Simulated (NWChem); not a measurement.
GW calculation, with input and output: GeNH3

System: GeNH3, SMILES [NH2][GeH].
Method: G0W0 (HCTH/93)/x2c-TZVPall, RKS, ZORA (NWChem 7.3.0).

The geometry comes from this level: PBE0-D4/def2-TZVP.

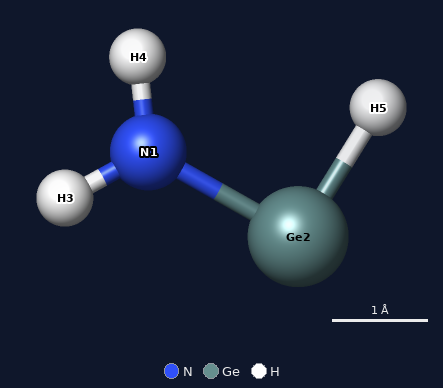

Fig. 1: The structure as given in the input (ball-and-stick view, seen on its broad side; atoms are numbered from 1 in the order of the input). Sticks mark near contacts. Bond lengths as drawn: Ge–H 1.60 Å, Ge–N 1.82 Å and H–N 1.01 Å.

Input:
```
start geh3n
title "GeH3N"
memory stack 880 mb heap 220 mb global 1100 mb

geometry noautoz
N     -0.084100    -0.602200     0.097400
Ge     0.988800     0.853400     0.259800
H      0.180600    -1.502000     0.465300
H     -0.985000    -0.620100    -0.352500
H     -0.050300     1.797200    -0.511300
end

basis spherical
* library x2c-TZVPall
end

basis "ri basis" spherical bse
* library cc-pVTZ-RIFIT
end

relativistic
zora on
end

dft
xc hcth
grid fine
direct
maxiter 100
noprint "final vectors analysis"
end

gw
method cdgw
states alpha occ 1 vir 2
end

task dft gw
```

Launched with:
```bash
nwchem geh3n.nw > geh3n.out
```

What the program printed:
```
Northwest Computational Chemistry Package (NWChem) 7.3.0
             --------------------------------------------------------

           Job information
           ---------------

    nwchem branch   = 7.3.0
    use scalapack   = T
    input           = geh3n.nw
    prefix          = geh3n.
    data base       = ./geh3n.db
    status          = startup
    nproc           =        1

           Memory information
           ------------------

    heap     =     28835836 doubles =      220.0 Mbytes
    stack    =    115343361 doubles =      880.0 Mbytes
    global   =    144179200 doubles =     1100.0 Mbytes (distinct from heap & stack)
    total    =    288358397 doubles =     2200.0 Mbytes
    verify   = yes
    hardfail = no

           Directory information
           ---------------------

  0 permanent = .
  0 scratch   = .

                                NWChem Input Module
                                -------------------

                                       GeH3N
                                       -----

 Scaling coordinates for geometry "geometry" by  1.889725989
 (inverse scale =  0.529177249)

 CS  symmetry detected

                             Geometry "geometry" -> ""
                             -------------------------

 Output coordinates in angstroms (scale by  1.889725989 to convert to a.u.)

  No.       Tag          Charge          X              Y              Z
 ---- ---------------- ---------- -------------- -------------- --------------
    1 N                    7.0000     0.01524117    -1.40203229     0.00000000
    2 Ge                  32.0000     0.04369043     0.41330519     0.00000000
    3 H                    1.0000     0.86234416    -1.94744313     0.00000000
    4 H                    1.0000    -0.81227383    -1.97611421     0.00000000
    5 H                    1.0000    -1.55485213     0.51201720     0.00000000

      Atomic Mass
      -----------

      N                 14.003070
      Ge                73.921900
      H                  1.007825

 Effective nuclear repulsion energy (a.u.)      98.8347687263

            Nuclear Dipole moment (a.u.)
            ----------------------------
        X                 Y               Z
 ---------------- ---------------- ----------------
     0.0000000000     0.0000000000     0.0000000000

      Symmetry information
      --------------------

 Group name             Cs
 Group number              2
 Group order               2
 No. of unique centers     5

      Symmetry unique atoms

     1    2    3    4    5

            XYZ format geometry
            -------------------
     5
 geometry
 N                     0.01524117    -1.40203229     0.00000000
 Ge                    0.04369043     0.41330519     0.00000000
 H                     0.86234416    -1.94744313     0.00000000
 H                    -0.81227383    -1.97611421     0.00000000
 H                    -1.55485213     0.51201720     0.00000000

 ==============================================================================
                                internuclear distances
 ------------------------------------------------------------------------------
       center one      |      center two      | atomic units |  angstroms
 ------------------------------------------------------------------------------
    2 Ge               |   1 N                |     3.43091  |     1.81556
    3 H                |   1 N                |     1.90390  |     1.00750
    4 H                |   1 N                |     1.90324  |     1.00715
    5 H                |   2 Ge               |     3.02656  |     1.60159
 ------------------------------------------------------------------------------
                         number of included internuclear distances:          4
 ==============================================================================

 ==============================================================================
                                 internuclear angles
 ------------------------------------------------------------------------------
        center 1       |       center 2       |       center 3       |  degrees
 ------------------------------------------------------------------------------
    2 Ge               |   1 N                |   3 H                |   121.88
    2 Ge               |   1 N                |   4 H                |   125.65
    3 H                |   1 N                |   4 H                |   112.47
    1 N                |   2 Ge               |   5 H                |    92.64
 ------------------------------------------------------------------------------
                            number of included internuclear angles:          4
 ==============================================================================

 Summary of "ao basis" -> "" (spherical)
 ------------------------------------------------------------------------------
       Tag                 Description            Shells   Functions and Types
 ---------------- ------------------------------  ------  ---------------------
 *                        x2c-TZVPall                 on all atoms

 Summary of "ri basis" -> "" (spherical)
 ------------------------------------------------------------------------------
       Tag                 Description            Shells   Functions and Types
 ---------------- ------------------------------  ------  ---------------------
 *                       cc-pVTZ-RIFIT                on all atoms

                                 NWChem GW Module
                                 ----------------

                                       GeH3N

                                 NWChem DFT Module
                                 -----------------

                                       GeH3N

                      Basis "ao basis" -> "ao basis" (spherical)
                      -----
  [basis functions not shown]

 Summary of "ao basis" -> "ao basis" (spherical)
 ------------------------------------------------------------------------------
       Tag                 Description            Shells   Functions and Types
 ---------------- ------------------------------  ------  ---------------------
 N                        x2c-TZVPall               11       31   5s3p2d1f
 Ge                       x2c-TZVPall               16       48   6s5p4d1f
 H                        x2c-TZVPall                4        6   3s1p

 Summary of "ao basis" -> "ao basis" (spherical)
 ------------------------------------------------------------------------------
       Tag                 Description            Shells   Functions and Types
 ---------------- ------------------------------  ------  ---------------------
 N                        x2c-TZVPall               11       31   5s3p2d1f
 Ge                       x2c-TZVPall               16       48   6s5p4d1f
 H                        x2c-TZVPall                4        6   3s1p

      Symmetry analysis of basis
      --------------------------

        a'         68
        a"         29

  Caching 1-el integrals

            General Information
            -------------------
          SCF calculation type: DFT
          Wavefunction type:  closed shell.
          No. of atoms     :     5
          No. of electrons :    42
           Alpha electrons :    21
            Beta electrons :    21
          Charge           :     0
          Spin multiplicity:     1
          Use of symmetry is: on ; symmetry adaption is: on
          Maximum number of iterations: 100
          This is a Direct SCF calculation.
          AO basis - number of functions:    97
                     number of shells:    39
          Convergence on energy requested:  1.00D-06
          Convergence on density requested:  1.00D-05
          Convergence on gradient requested:  5.00D-04

              XC Information
              --------------
                        HCTH  Method XC Functional
                         HCTH  Exchange Functional  1.000
                      HCTH  Correlation Functional  1.000

             Grid Information
             ----------------
          Grid used for XC integration:  fine
          Radial quadrature: Mura-Knowles
          Angular quadrature: Lebedev.
          Tag              B.-S. Rad. Rad. Pts. Rad. Cut. Ang. Pts.
          ---              ---------- --------- --------- ---------
          N                   0.65       70           9.0       590
          Ge                  1.25      140          10.0       974
          H                   0.35       60          11.0       590
          Grid pruning is: on
          Number of quadrature shells:   390
          Spatial weights used:  Erf1

          Convergence Information
          -----------------------
          Convergence aids based upon iterative change in
          total energy or number of iterations.
          Levelshifting, if invoked, occurs when the
          HOMO/LUMO gap drops below (HL_TOL):  1.00D-02
          DIIS, if invoked, will attempt to extrapolate
          using up to (NFOCK): 10 stored Fock matrices.

                    Damping( 0%)  Levelshifting(0.5)       DIIS
                  --------------- ------------------- ---------------
          dE  on:    start            ASAP                start
          dE off:    2 iters        100 iters           100 iters

      Screening Tolerance Information
      -------------------------------
          Density screening/tol_rho:  1.00D-10
          AO Gaussian exp screening on grid/accAOfunc:  14
          CD Gaussian exp screening on grid/accCDfunc:  20
          XC Gaussian exp screening on grid/accXCfunc:  20
          Schwarz screening/accCoul:  1.00D-08

 dft: using ZORA

      Superposition of Atomic Density Guess
      -------------------------------------

 Sum of atomic energies:       -2121.52021039
          Performing ZORA calculations
          ----------------------------

 Read atomic ZORA corrections from ./geh3n.zora_sf

 dft_zora_read: failed to open./geh3n.zora_sf
       Generating atomic ZORA corrections
       ----------------------------------

 In dft_scf:: zora:Knucl= F

 Grid_pts file          = ./geh3n.gridpts.0
 Record size in doubles =  12289        No. of grid_pts per rec  =   3070
 Max. records in memory =    138        Max. recs in file   = *********

 Wrote atomic ZORA corrections to ./geh3n.zora_sf

      Superposition of Atomic Density Guess
      -------------------------------------

 Sum of atomic energies:       -2121.52021039

      Non-variational initial energy
      ------------------------------

 Total energy =   -2122.064681
 1-e energy   =   -3159.240791
 2-e energy   =     938.341341
 HOMO         =      -0.240689
 LUMO         =      -0.048590

      Symmetry analysis of molecular orbitals - initial
      -------------------------------------------------

  Numbering of irreducible representations:

     1 a'          2 a"

  Orbital symmetries:

     1 a'          2 a'          3 a'          4 a'          5 a"
     6 a'          7 a'          8 a'          9 a'         10 a"
    11 a'         12 a'         13 a'         14 a"         15 a"
    16 a'         17 a'         18 a'         19 a'         20 a"
    21 a'         22 a"         23 a'         24 a'         25 a'
    26 a'         27 a'         28 a"         29 a'         30 a'
    31 a"

   Time after variat. SCF:      3.6
   Time prior to 1st pass:      3.6

           Memory utilization after 1st SCF pass:
           Heap Space remaining (MW):        0.00                  88
          Stack Space remaining (MW):      115.32           115323852

   convergence    iter        energy       DeltaE   RMS-Dens  Diis-err    time
 ---------------- ----- ----------------- --------- --------- ---------  ------
 d= 0,ls=0.0,diis     1  -2166.0666529393 -2.26D+03  1.39D-02  8.17D+01     5.5
 d= 0,ls=0.0,diis     2  -2165.9835231943  8.31D-02  1.85D-02  2.47D+00     7.4
 d= 0,ls=0.0,diis     3  -2165.4486498091  5.35D-01  1.17D-02  8.41D+00     9.2
 d= 0,ls=0.0,diis     4  -2166.2242013336 -7.76D-01  3.13D-03  1.11D-01    11.0
 d= 0,ls=0.0,diis     5  -2166.2383793410 -1.42D-02  9.01D-04  1.22D-02    12.9
  Resetting Diis
 d= 0,ls=0.0,diis     6  -2166.2396366484 -1.26D-03  2.68D-04  2.03D-03    15.0
 d= 0,ls=0.0,diis     7  -2166.2399098020 -2.73D-04  1.09D-04  4.95D-05    16.9
 d= 0,ls=0.0,diis     8  -2166.2398968924  1.29D-05  7.99D-05  1.32D-04    18.8
 d= 0,ls=0.0,diis     9  -2166.2399130433 -1.62D-05  2.16D-05  2.56D-05    20.7
 d= 0,ls=0.0,diis    10  -2166.2399157084 -2.67D-06  3.37D-06  8.80D-08    22.6
 d= 0,ls=0.0,diis    11  -2166.2399157220 -1.36D-08  9.48D-07  1.54D-08    24.5
(nogshift,skip_gshiftAOev,done_Fji)=( 1,F,F)

         Total DFT energy =    -2166.239915722032
      One electron energy =    -3207.391422162123
           Coulomb energy =     1031.821643582181
    Exchange-Corr. energy =      -89.504905868396
 Nuclear repulsion energy =       98.834768726307

       Scaling correction =       12.099371316661

 Numeric. integr. density =       42.000000411781

     Total iterative time =     20.9s

                  Occupations of the irreducible representations
                  ----------------------------------------------

                     irrep           alpha         beta
                     --------     --------     --------
                     a'               16.0         16.0
                     a"                5.0          5.0

 center of mass
 --------------
 x =   0.04002975 y =   0.15544666 z =   0.00000000

 moments of inertia (a.u.)
 ------------------
         169.839065025949           0.000000000000           0.000000000000
           0.000000000000          14.121558911493           0.000000000000
           0.000000000000           0.000000000000         183.960623937443

     Multipole analysis of the density
     ---------------------------------

     L   x y z        total         alpha         beta         nuclear
     -   - - -        -----         -----         ----         -------
     0   0 0 0     -0.000000    -21.000000    -21.000000     42.000000

     1   1 0 0      0.096459      0.048229      0.048229      0.000000
     1   0 1 0     -0.616884     -0.308442     -0.308442      0.000000
     1   0 0 1     -0.000000     -0.000000     -0.000000      0.000000

     2   2 0 0    -18.854499    -16.361722    -16.361722     13.868945
     2   1 1 0     -0.442004      0.568332      0.568332     -1.578668
     2   1 0 1     -0.000000     -0.000000     -0.000000      0.000000
     2   0 2 0    -15.871390    -56.476928    -56.476928     97.082466
     2   0 1 1     -0.000000     -0.000000     -0.000000      0.000000
     2   0 0 2    -17.967595     -8.983797     -8.983797      0.000000

                             ***********************
                             ***        GW       ***
                             ***********************

                      Basis "ri basis" -> "ri basis" (spherical)
                      -----
  [basis functions not shown]

 Summary of "ri basis" -> "ri basis" (spherical)
 ------------------------------------------------------------------------------
       Tag                 Description            Shells   Functions and Types
 ---------------- ------------------------------  ------  ---------------------
 N                       cc-pVTZ-RIFIT              23       81   8s6p5d3f1g
 Ge                      cc-pVTZ-RIFIT              38      166   10s9p8d6f4g1h
 H                       cc-pVTZ-RIFIT              10       30   4s3p2d1f

                 Memory Information
                 ------------------
          Available GA per process is          1099.9 MBs
          Available stack per process is        880.0 MBs
          Available heap per process is           0.0 MBs

          Peak memory in Initialization
              Peak GA per process is                  6.6 MBs
              Peak stack per process is               0.1 MBs
              Peak heap per process is                7.1 MBs
              Memory not in MA per process            0.0 MBs

          Peak memory in CDGW Calculation
              Peak GA per process is                  8.5 MBs
              Peak stack per process is               1.7 MBs
              Peak heap per process is                1.5 MBs
              Memory not in MA per process            0.0 MBs

          Computing 2-center integrals
          Computing Inverse Cholesky factor
          Computing 3-center integrals
          Computing Vxc

 Grid_pts file          = ./geh3n.gridpts.0
 Record size in doubles =  12289        No. of grid_pts per rec  =   3070
 Max. records in memory =    138        Max. recs in file   = *********

          Computing Sigma_x
          Computing W(iw) on the imaginary grid
          Solving quasiparticle equations

                  Alpha Orbitals
          State     Energy (eV)     Error (eV)
          -----------------------------------
@GW        21         -8.427           0.002
@GW        22          0.593           0.002
@GW        23          2.253           0.002

     GW Timing Statistics
   ------------------------
   Init.   :          0.1s
     ERIs  :          0.8s
     Distr.:          0.0s
     Vxc   :          0.5s
   Vmo     :          0.0s
   iW      :          1.4s
   I_n     :          0.0s
   R_n     :          0.1s
   GW total:          2.9s

 Task  times  cpu:       27.4s     wall:       27.4s
 Total times  cpu:       27.5s     wall:       27.5s
```

Summary:

| quantity | value |
| --- | --- |
| outcome | converged |
| total energy | −2166.239916 hartree |
| basis functions | 97 |
| dipole moment | 1.59 D |
| hardware | 1 thread of Intel Xeon (Sapphire Rapids), 64 GiB of memory available, shared host |
| wall time | 28 s |
| peak memory | 0.14 GiB |
